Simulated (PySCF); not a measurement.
## Electronic structure of C5H10OSi (SMILES C=C1COCC[SiH2]1) in real space

```tsv
atom	x (Å)	y (Å)	z (Å)
C	2.3961	-0.1026	0.7749
C	1.2055	-0.0859	0.1940
C	0.5130	-1.3642	-0.2052
O	-0.8127	-1.4661	0.2663
C	-1.7269	-0.5859	-0.3432
C	-1.5869	0.8647	0.1227
Si	0.1955	1.4649	-0.1696
H	2.8957	0.8082	1.0594
H	2.9237	-1.0217	0.9838
H	1.0317	-2.2336	0.2094
H	0.5203	-1.4450	-1.3070
H	-1.6216	-0.6372	-1.4389
H	-2.7127	-0.9787	-0.0738
H	-1.8305	0.9074	1.1849
H	-2.3212	1.4748	-0.4024
H	0.3653	1.8418	-1.5821
H	0.5587	2.5711	0.7167
```

Geometry: GFN2-xTB.

The calculation used CAM-B3LYP/def2-SVPD, SCF density, gas phase in PySCF 2.14.0.

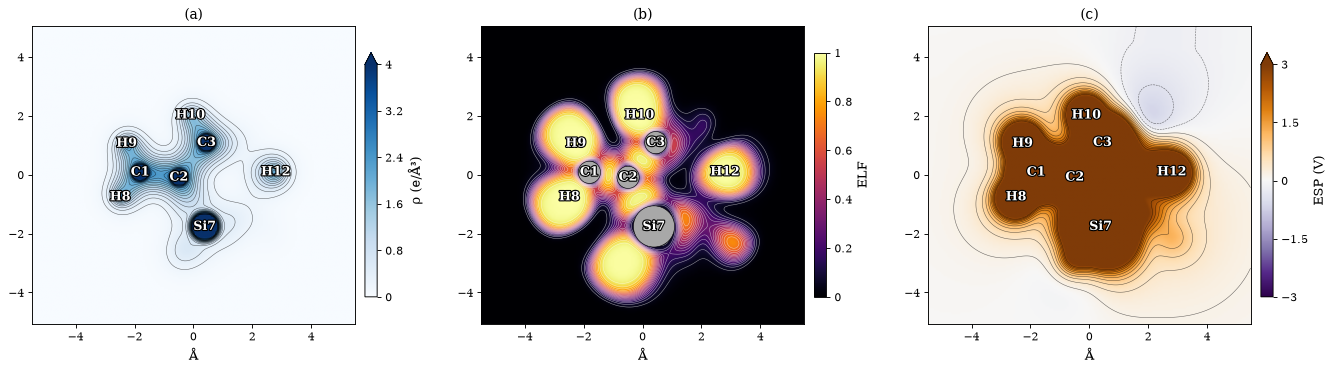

Figure 1. (a) electron density; (b) electron localisation function; (c) electrostatic potential on the plane of atoms C2, C1 and H9. Grey discs cover the atomic cores in the ELF map.

**Describe what can be read from this map.**

- Atoms in the plane: C, Si and H.
- C–C (1.32 Å): ρ at the midpoint is about 2.3 e/Å³; the ELF peaks at about 0.95 between the atoms (a short, multiple covalent bond).
- C–Si (1.89 Å): the density is about 0.96 e/Å³ at the midpoint; the ELF peaks at about 1 between the atoms (a shared electron pair).
- C–H (1.08 Å): ρ is about 2 e/Å³ halfway; the ELF climbs to about 1 towards the hydrogen, as it does in any bond to H (an ordinary covalent bond to hydrogen).
- C–C (1.51 Å): ρ at the midpoint is about 1.7 e/Å³; the ELF peaks at about 0.95 between the atoms; a covalent bond.
- In this plane, outside the dense part of the molecule, the potential is most negative (−0.6 V) near O4, which lies off the plane.

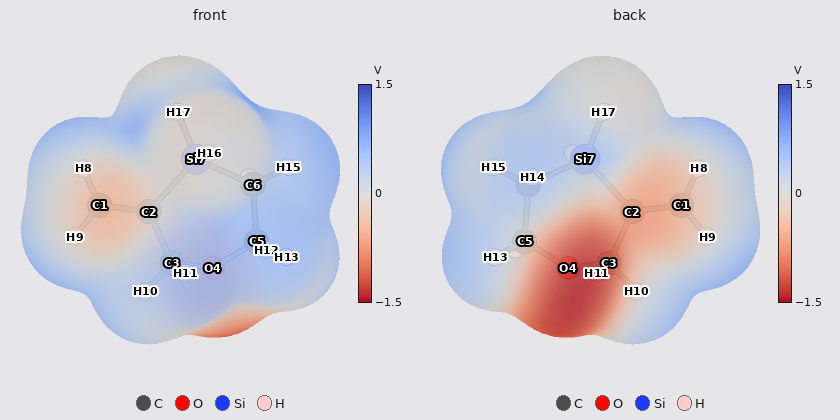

Figure 2. The molecular electrostatic potential painted on the density surface at 0.001 e/bohr³, seen from the front and from behind; red is negative and blue positive.

**Which sites attract a positive test charge, and which a negative one?**

A positive charge is drawn to the negative regions and a negative charge to the positive ones. The most negative region (about −1.3 V, or −30 kcal/mol for a unit charge) lies over O4, the most positive (about +0.7 V, or +16 kcal/mol for a unit charge) over Si7. O4 is a likely acceptor of a hydrogen bond.

**How polar is the molecule by this calculation?**

Its dipole moment is 1.00 D.

The TDDFT CAM-B3LYP/def2-SVPD run behind this (17 atoms in its input) took 1.8 min of wall time on one thread of Arm Neoverse N1, with a peak memory of 1 GiB. The host was shared, so the time is rough.
